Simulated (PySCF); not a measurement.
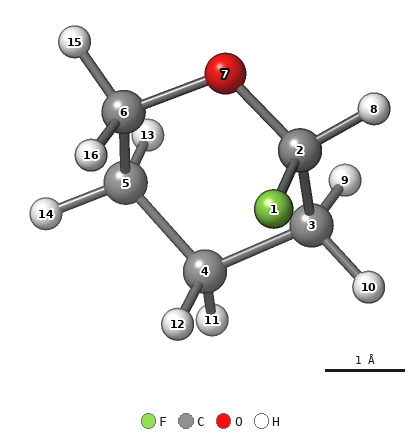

**Figure 1.** The input geometry (ball-and-stick view, seen at a tilt; atoms are numbered from 1 in the order of the input). Bond lengths as drawn: C–C 1.52 to 1.53 Å, C–F 1.38 Å, C–H 1.10 Å and C–O 1.37 to 1.42 Å.

## NMR shielding calculation of C5H9FO

System: C5H9FO.
Method: GIAO PBE0/pcSseg-1 NMR shielding, non-relativistic, gas phase (PySCF 2.14.0).

The geometry comes from this level: PBE0-D3(BJ)/def2-SVP. Figures and captions count atoms from 1; the log counts them from 0 in places.

**Input file**
```
{"job": {"xc": "PBE0", "basis": "pcSseg-1", "kind": "nmr", "pop": true}, "charge": 0, "multiplicity": 1}
F      1.194479     1.767211     0.595133
C      1.094415     0.932769    -0.505201
C      1.272911    -0.497841    -0.030360
C      0.085108    -0.933864     0.819025
C     -1.211662    -0.652736     0.067272
C     -1.250458     0.797529    -0.380392
O     -0.104411     1.146315    -1.141409
H      1.878961     1.237298    -1.216510
H      1.358154    -1.135440    -0.925816
H      2.221716    -0.575640     0.521487
H      0.168325    -1.999467     1.082688
H      0.092904    -0.368770     1.766164
H     -1.277606    -1.305420    -0.820462
H     -2.092249    -0.868185     0.693516
H     -2.112330     0.998149    -1.031915
H     -1.325856     1.467038     0.495371
```

The first line tells a small driver script what to run in PySCF; the rest is the geometry in Å.

Launched with:
```bash
OMP_NUM_THREADS=1 python <driver script> task.json out
```

**The program's output**
```
coarse grid: 13184 points
cycle   1  E = -370.4204782161  dE =  9.143e-01  |g| = 7.070e-01  |ddm| = 3.408e+00
cycle   2  E = -370.3592724656  dE =  6.121e-02  |g| = 9.532e-01  |ddm| = 1.095e+00
cycle   3  E = -370.5097501755  dE = -1.505e-01  |g| = 6.788e-02  |ddm| = 6.552e-01
cycle   4  E = -370.5104388928  dE = -6.887e-04  |g| = 3.352e-02  |ddm| = 6.511e-02
cycle   5  E = -370.5106745015  dE = -2.356e-04  |g| = 7.612e-03  |ddm| = 2.970e-02
cycle   6  E = -370.5106834866  dE = -8.985e-06  |g| = 2.918e-03  |ddm| = 6.878e-03
final grid: 127200 points
cycle   7  E = -370.5720087419  dE = -3.946e-05  |g| = 1.260e-02  |ddm| = 2.948e-02
cycle   8  E = -370.5719760985  dE =  3.264e-05  |g| = 1.857e-02  |ddm| = 1.943e-02
cycle   9  E = -370.5720380340  dE = -6.194e-05  |g| = 1.088e-03  |ddm| = 1.211e-02
cycle  10  E = -370.5720382705  dE = -2.365e-07  |g| = 3.519e-04  |ddm| = 1.159e-03
cycle  11  E = -370.5720382937  dE = -2.323e-08  |g| = 8.198e-05  |ddm| = 3.210e-04
cycle  12  E = -370.5720382946  dE = -8.365e-10  |g| = 3.278e-05  |ddm| = 6.243e-05
cycle  13  E = -370.5720382948  dE = -1.692e-10  |g| = 4.436e-06  |ddm| = 2.583e-05
```

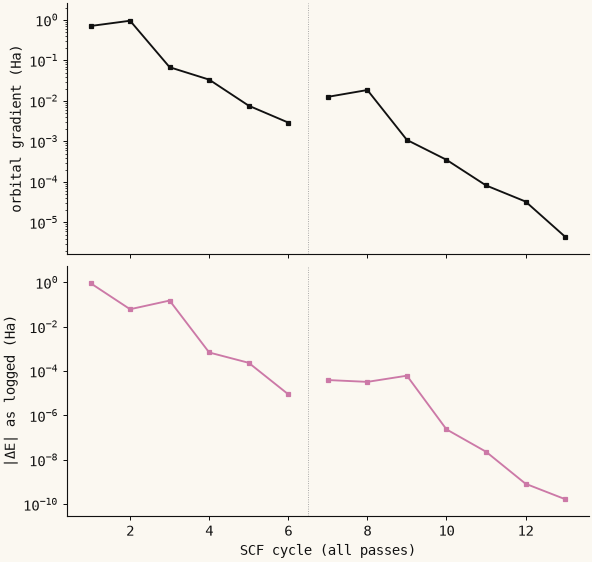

**Figure 2.** Convergence of the self-consistent field: orbital gradient and size of the energy change against the SCF cycle. The dotted line marks the change from a coarse to the final integration grid. The first 6 cycles use a coarse grid, the final grid takes over at cycle 7, and the field converges after 13 cycles in all.

```
converged SCF energy = -370.5720382948

GIAO shielding tensors (ppm)
atom      isotropic    diamagn.    paramagn.     s11        s22        s33       span
  0 F      337.393     475.978    -138.585    240.159    366.659    405.362    165.203
  1 C       77.272     240.972    -163.700     51.668     75.085    105.064     53.396
  2 C      152.521     248.906     -96.386    138.088    155.262    164.212     26.124
  3 C      165.164     246.260     -81.096    156.024    166.743    172.724     16.700
  4 C      157.433     248.028     -90.595    150.526    156.792    164.982     14.456
  5 C      122.929     243.742    -120.814     98.060    114.358    156.368     58.308
  6 O      247.218     396.024    -148.806    173.225    248.251    320.176    146.951
  7 H       25.834      27.972      -2.138     22.819     24.249     30.434      7.615
  8 H       29.886      30.389      -0.502     26.725     27.653     35.281      8.556
  9 H       29.678      29.436       0.243     26.310     27.142     35.583      9.273
 10 H       29.846      29.450       0.397     25.002     27.436     37.101     12.099
 11 H       29.428      30.201      -0.774     26.006     27.824     34.454      8.448
 12 H       29.672      30.052      -0.380     25.902     27.802     35.312      9.410
 13 H       30.044      29.394       0.650     26.035     27.366     36.732     10.697
 14 H       27.701      28.293      -0.592     23.036     26.749     33.317     10.281
 15 H       27.287      29.321      -2.035     23.147     26.506     32.207      9.060
```

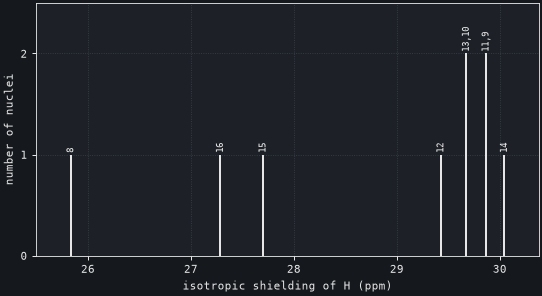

**Figure 3.** Isotropic shieldings of the hydrogen nuclei in this fixed geometry, labelled by atom number; shielding grows to the right, so chemical shift grows to the left. The least shielded is H8 (25.8 ppm), the most shielded H14 (30.0 ppm).

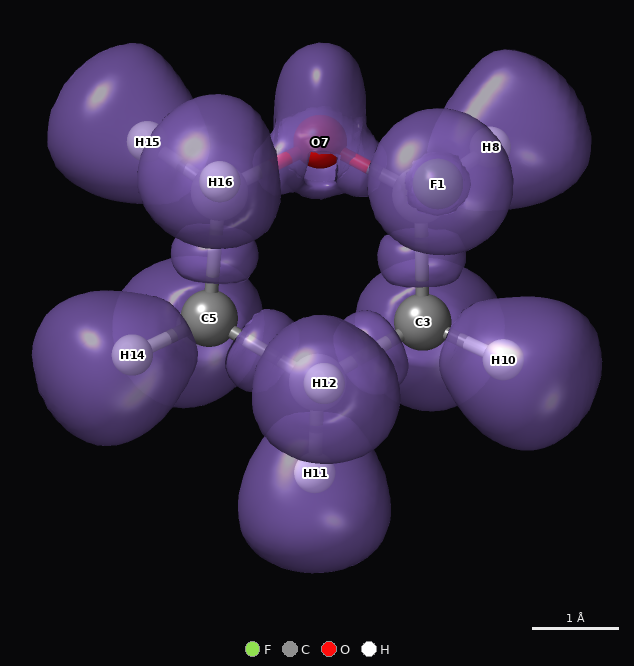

**Figure 4.** Isosurface of the electron localisation function at 0.75 (purple), seen face on. Only the valence region is drawn (cores and ρ < 0.01 e/Å³ removed). Values along the shortest contacts: C–O (1.37 Å): the ELF peaks at about 0.90 between the atoms (a polar covalent bond). C–F (1.38 Å): the ELF peaks at about 0.85 between the atoms (a shared but strongly polarised pair).

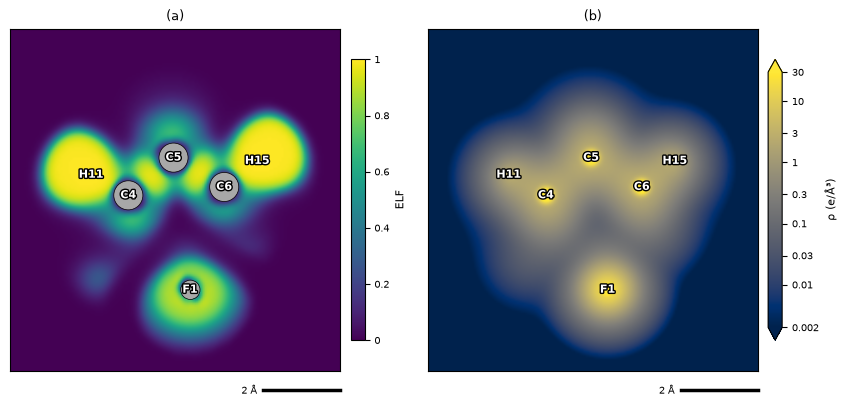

**Figure 5.** (a) ELF; (b) electron density on the plane of atoms C4, C5 and C6. Grey discs, where drawn, cover atomic cores. Atoms in the plane: F, C and H.

**Summary**

```csv
quantity,value
outcome,converged
total energy,−370.572038 hartree
HOMO,−7.81 eV
LUMO,1.35 eV
dipole moment,1.98 D
"isotropic shielding, F",337.4 ppm
"isotropic shielding, C",77.3 to 165.2 ppm
"isotropic shielding, O",247.2 ppm
"isotropic shielding, H",25.8 to 30.0 ppm
hardware,"1 CPU thread, shared host"
wall time,36 s
peak memory,0.84 GiB
```

Hardware used: one thread of Arm Neoverse N1. The machine was shared with other jobs.
